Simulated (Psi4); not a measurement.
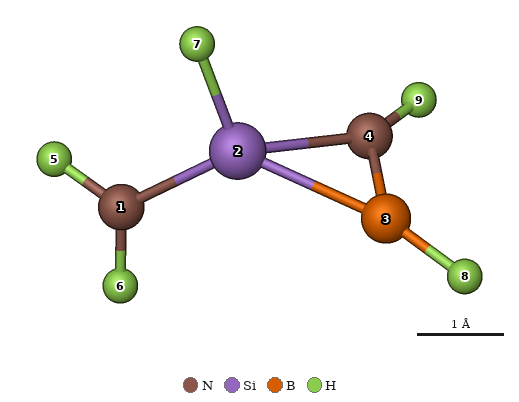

Figure 1. The structure as given in the input (ball-and-stick view, seen at a tilt; atoms are numbered from 1 in the order of the input).

Single-point calculation of BSiN$_{2}$H$_{5}$ (charge +1)

- system: BSiN$_{2}$H$_{5}$, charge +1, multiplicity 2
- method: HF/STO-3G, UHF (Psi4 1.11)

The run did not end well. The geometry is that of the parent species in another charge or spin state. The geometry comes from this level: PBE0-D4/def2-TZVP.

**Output**
```
Psi4 1.11 release

   => Loading Basis Set <=

    Name: STO-3G
    Role: ORBITAL
    Keyword: BASIS

         ---------------------------------------------------------
                                   SCF
                              UHF Reference
                        1 Threads,   2098 MiB Core
         ---------------------------------------------------------

  ==> Geometry <==

    Molecular point group: c1
    Full point group: C1

    Geometry (in Angstrom), charge = 1, multiplicity = 2:

       Center              X                  Y                   Z               Mass
    ------------   -----------------  -----------------  -----------------  -----------------
         N           -0.637800000000     1.588100000000     0.218200000000    14.003074004430
         SI           0.258900000000     0.175500000000     0.530500000000    27.976926534650
         B           -0.233900000000    -1.625800000000     0.110200000000    11.009305360000
         N            0.650500000000    -0.971600000000    -0.738400000000    14.003074004430
         H           -0.221300000000     2.503300000000     0.212900000000     1.007825032230
         H           -1.561800000000     1.577300000000    -0.177300000000     1.007825032230
         H            1.441200000000     0.620900000000     1.305200000000     1.007825032230
         H           -0.741300000000    -2.702400000000     0.114400000000     1.007825032230
         H            1.134000000000    -1.211600000000    -1.592900000000     1.007825032230

  Running in c1 symmetry.

  Rotational constants: A =      0.51883  B =      0.13939  C =      0.13805 [cm^-1]
  Rotational constants: A =  15554.16489  B =   4178.75705  C =   4138.63698 [MHz]
  Nuclear repulsion =  149.962674332369971

  Charge       = 1
  Multiplicity = 2
  Electrons    = 37
  Nalpha       = 19
  Nbeta        = 18

  ==> Algorithm <==

  SCF Algorithm Type is PK.
  DIIS enabled.
  MOM disabled.
  Fractional occupation disabled.
  Guess Type is SAD.
  Energy threshold   = 1.00e-09
  Density threshold  = 1.00e-06
  Integral threshold = 1.00e-12

  ==> Primary Basis <==

  Basis Set: STO-3G
    Blend: STO-3G
    Number of shells: 19
    Number of basis functions: 29
    Number of Cartesian functions: 29
    Spherical Harmonics?: true
    Max angular momentum: 1

  ==> Integral Setup <==

  Using in-core PK algorithm.
   Calculation information:
      Number of atoms:                   9
      Number of AO shells:              19
      Number of primitives:             57
      Number of atomic orbitals:        29
      Number of basis functions:        29

      Integral cutoff                 1.00e-12
      Number of threads:                 1

  Performing in-core PK
  Using 189660 doubles for integral storage.
  We computed 17173 shell quartets total.
  Whereas there are 18145 unique shell quartets.

  ==> DiskJK: Disk-Based J/K Matrices <==

    J tasked:                  Yes
    K tasked:                  Yes
    wK tasked:                  No
    Memory [MiB]:             1573
    Schwarz Cutoff:          1E-12

  Minimum eigenvalue in the overlap matrix is 2.2675020196E-01.
  Reciprocal condition number of the overlap matrix is 9.6679140372E-02.
    Using symmetric orthogonalization.

  ==> Pre-Iterations <==

  SCF Guess: Superposition of Atomic Densities via on-the-fly atomic UHF (no occupation information).

   -------------------------
    Irrep   Nso     Nmo
   -------------------------
     A         29      29
   -------------------------
    Total      29      29
   -------------------------

  ==> Iterations <==

                        Total Energy        Delta E     RMS |[F,P]|

   @UHF iter SAD:  -417.47530281269673   -4.17475e+02   0.00000e+00
   @UHF iter   1:  -420.06214887939245   -2.58685e+00   9.67870e-03 ADIIS/DIIS
   @UHF iter   2:  -420.11582598052235   -5.36771e-02   4.55740e-03 ADIIS/DIIS
   @UHF iter   3:  -420.12638179826240   -1.05558e-02   1.02489e-03 ADIIS/DIIS
   @UHF iter   4:  -420.12773930400186   -1.35751e-03   5.50826e-04 ADIIS/DIIS
   @UHF iter   5:  -420.12863671606328   -8.97412e-04   5.02261e-04 SOSCF, nmicro=5
   @UHF iter   6:  -419.84731637217334    2.81320e-01   1.88530e-02 SOSCF, nmicro=5
   @UHF iter   7:  -420.05563001090383   -2.08314e-01   2.36208e-03 ADIIS/DIIS
   @UHF iter   8:  -420.12860985623604   -7.29798e-02   4.93930e-04 ADIIS/DIIS
   @UHF iter   9:  -420.12927779290294   -6.67937e-04   4.44921e-04 SOSCF, nmicro=5
[... 34 lines of further cycles ...]
   @UHF iter  44:  -420.12853775231594   -7.19023e-03   7.48350e-04 ADIIS/DIIS
   @UHF iter  45:  -420.12977046303212   -1.23271e-03   8.73014e-04 SOSCF, nmicro=5
   @UHF iter  46:  -419.94768472630091    1.82086e-01   1.40453e-02 SOSCF, nmicro=5
   @UHF iter  47:  -420.08008290421827   -1.32398e-01   5.26992e-03 ADIIS/DIIS
   @UHF iter  48:  -420.13054705810094   -5.04642e-02   5.98891e-04 ADIIS/DIIS
   @UHF iter  49:  -420.12928878854223    1.25827e-03   8.24258e-04 SOSCF, nmicro=5
   @UHF iter  50:  -419.71707561684241    4.12213e-01   2.41808e-02 SOSCF, nmicro=5
   @UHF iter  51:  -419.48694901994651    2.30127e-01   2.31889e-02 ADIIS/DIIS
   @UHF iter  52:  -420.13001703086502   -6.43068e-01   6.62607e-04 ADIIS/DIIS
   @UHF iter  53:  -420.12840583043948    1.61120e-03   8.07530e-04 SOSCF, nmicro=5
Did not take a SOSCF step, using normal convergence methods
   @UHF iter  54:  -413.66360103760223    6.46480e+00   6.43105e-02 ADIIS/DIIS
   @UHF iter  55:  -420.13078464980538   -6.46718e+00   5.03896e-04 ADIIS/DIIS
   @UHF iter  56:  -420.12931775867037    1.46689e-03   7.68145e-04 SOSCF, nmicro=5
   @UHF iter  57:  -419.75034249912756    3.78975e-01   2.28426e-02 SOSCF, nmicro=5
   @UHF iter  58:  -420.04571120592317   -2.95369e-01   3.86023e-03 ADIIS/DIIS
   @UHF iter  59:  -420.13625083802231   -9.05396e-02   9.02720e-04 ADIIS/DIIS
   @UHF iter  60:  -420.12654333181490    9.70751e-03   1.15674e-03 SOSCF, nmicro=5
   @UHF iter  61:  -420.14128051481674   -1.47372e-02   1.48456e-03 ADIIS/DIIS
   @UHF iter  62:  -420.12304802208206    1.82325e-02   1.57661e-03 ADIIS/DIIS
   @UHF iter  63:  -420.12778165459292   -4.73363e-03   8.11281e-04 ADIIS/DIIS
[... 21 lines of further cycles ...]
   @UHF iter  85:  -420.13008062341123   -4.50328e-03   7.38237e-04 ADIIS/DIIS
   @UHF iter  86:  -420.12615801256624    3.92261e-03   1.02794e-03 SOSCF, nmicro=5
   @UHF iter  87:  -420.13835251719684   -1.21945e-02   1.22091e-03 ADIIS/DIIS
   @UHF iter  88:  -420.12605058471212    1.23019e-02   1.22924e-03 ADIIS/DIIS
   @UHF iter  89:  -420.12765529174794   -1.60471e-03   9.55223e-04 ADIIS/DIIS
   @UHF iter  90:  -420.13125127324906   -3.59598e-03   8.79333e-04 SOSCF, nmicro=5
   @UHF iter  91:  -420.08028322113591    5.09681e-02   5.42152e-03 SOSCF, nmicro=5
   @UHF iter  92:  -420.11853006147925   -3.82468e-02   1.63649e-03 ADIIS/DIIS
   @UHF iter  93:  -420.13019557585659   -1.16655e-02   7.70807e-04 ADIIS/DIIS
   @UHF iter  94:  -420.12825006741718    1.94551e-03   8.19661e-04 SOSCF, nmicro=5
Did not take a SOSCF step, using normal convergence methods
   @UHF iter  95:  -410.25056535674520    9.87768e+00   1.06343e-01 ADIIS
   @UHF iter  96:  -420.13096773713244   -9.88040e+00   4.34680e-04 ADIIS/DIIS
   @UHF iter  97:  -420.12637909343891    4.58864e-03   9.48839e-04 SOSCF, nmicro=5
   @UHF iter  98:  -420.14055070439787   -1.41716e-02   1.41571e-03 SOSCF, nmicro=5
   @UHF iter  99:  -420.01079840924945    1.29752e-01   1.14367e-02 ADIIS/DIIS
   @UHF iter 100:  -420.12889279190381   -1.18094e-01   5.62327e-04 ADIIS/DIIS

PsiException: Could not converge SCF iterations in 100 iterations.

  Failed to converge.
```

**Standard output**
```
psi4.driver.p4util.exceptions.SCFConvergenceError: Could not converge SCF iterations in 100 iterations.
```

This output came from the following input.

**Input (calc.py)**
```python
import psi4

psi4.set_memory(2200000000)
psi4.set_num_threads(1)
psi4.set_output_file('bh5n2si.out', False)

molecule = psi4.geometry("""
1 2
N     -0.637800     1.588100     0.218200
Si     0.258900     0.175500     0.530500
B     -0.233900    -1.625800     0.110200
N      0.650500    -0.971600    -0.738400
H     -0.221300     2.503300     0.212900
H     -1.561800     1.577300    -0.177300
H      1.441200     0.620900     1.305200
H     -0.741300    -2.702400     0.114400
H      1.134000    -1.211600    -1.592900
units angstrom
symmetry c1
no_reorient
no_com
""")

options = {'basis': 'STO-3G', 'reference': 'uhf', 'puream': True, 'e_convergence': 1e-09, 'd_convergence': 1e-06, 'scf_type': 'pk', 'maxiter': 100, 'soscf': True, 'soscf_start_convergence': 0.001}
psi4.set_options(options)

E, wfn = psi4.energy('scf', return_wfn=True)
psi4.oeprop(wfn, 'MULLIKEN_CHARGES', 'DIPOLE', 'LOWDIN_CHARGES')
print(f'scf energy: {E:.10f} Eh')
```

Command:
```bash
python calc.py
```

**Outcome**

| quantity | value |
| --- | --- |
| outcome | not converged |
| hardware | 1 thread of Intel Xeon (Granite Rapids), 32 GiB of memory available, shared host |
| wall time | 1.9 s |
| peak memory | 0.18 GiB |

**What went wrong**

The run did not converge: “psi4.driver.p4util.exceptions.SCFConvergenceError: Could not converge SCF iterations in 100 iterations.” Its last values are not results.
